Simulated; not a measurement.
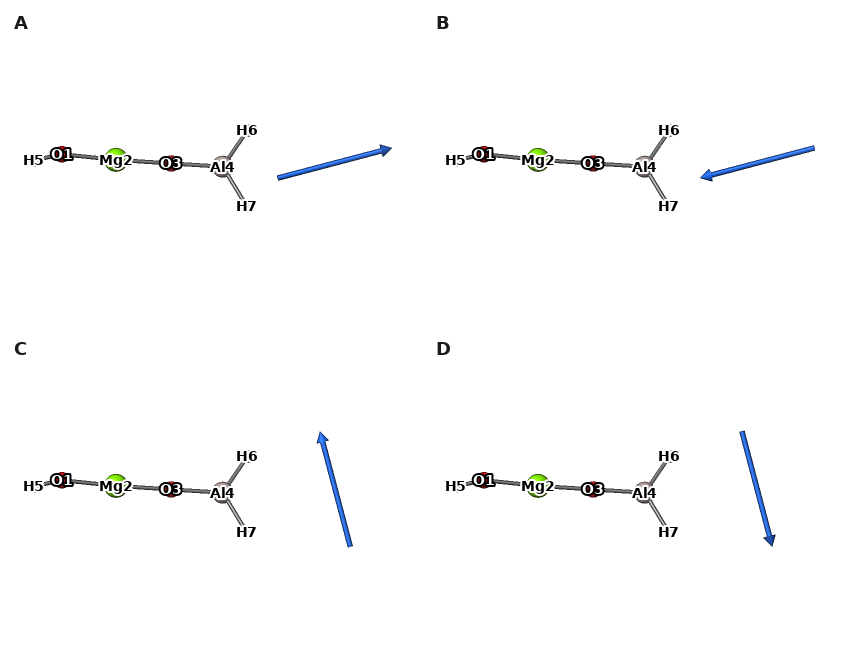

The same molecule four times, each with an arrow. Computed geometry: PBE0-D4/def2-TZVP optimisation. No frequency run is at hand to confirm it as a minimum. Method: RKS PBE0-D4/def2-TZVP.

> Which arrow points along the dipole moment, from the negative to the positive end?

B. The dipole moment is 1.68 D; it points from the side of H6 to the side of H5 (the outermost atoms at the two ends).

Time and hardware: the PBE0-D4/def2-TZVP relaxation behind this (7 atoms in its input) took 83 s of wall time on 2 threads of Arm Neoverse V1. The host was shared with other jobs. The program was a development build.
